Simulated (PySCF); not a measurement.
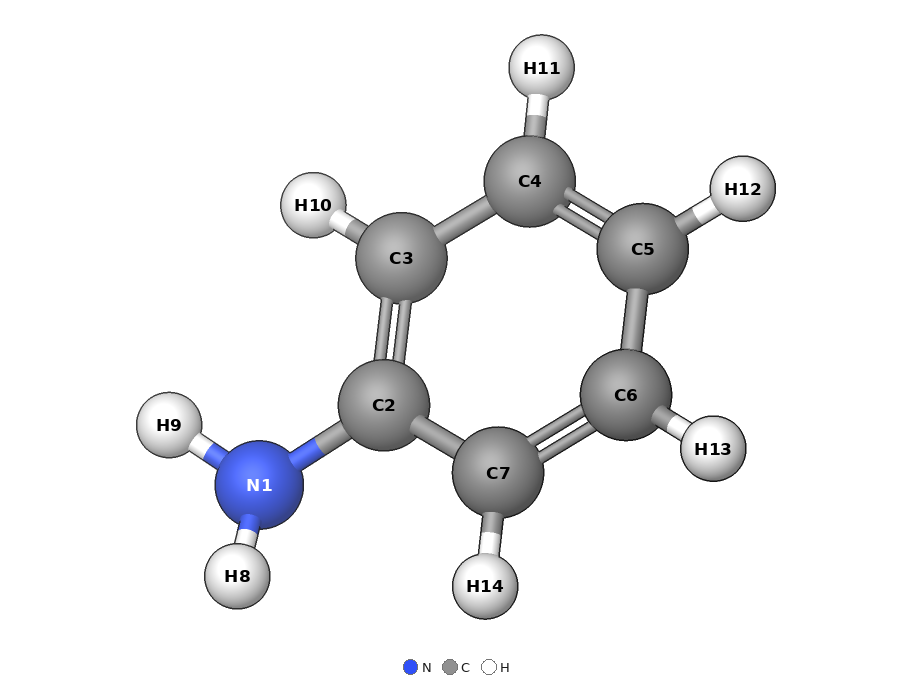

The geometry was computed by an optimisation with GFN2-xTB. No frequency run is at hand to confirm it as a minimum. Method: B3LYP/pcJ-1 indirect spin-spin coupling, non-relativistic, gas phase (PySCF 2.14.0). Isotopes: 13C, 1H, 15N.

Give the spin–spin coupling constants of these pairs, with the number of bonds between them: N1/H8, N1/H9, N1/C2, N1/C3, N1/C7, N1/H10, N1/H14, N1/C4, N1/C6.

| pair | bonds apart | J (Hz) |
| --- | --- | --- |
| N1, H8 | 1 | −86.0 |
| N1, H9 | 1 | −86.1 |
| N1, C2 | 1 | −13.8 |
| N1, C3 | 2 | −3.4 |
| N1, C7 | 2 | −3.4 |
| N1, H10 | 3 | −2.5 |
| N1, H14 | 3 | −2.5 |
| N1, C4 | 3 | −1.3 |
| N1, C6 | 3 | −1.3 |

Run time: the B3LYP/pcJ-1 indirect spin-spin coupling run behind this (14 atoms in its input) needed 42 s (wall time) on one thread (processor not recorded).
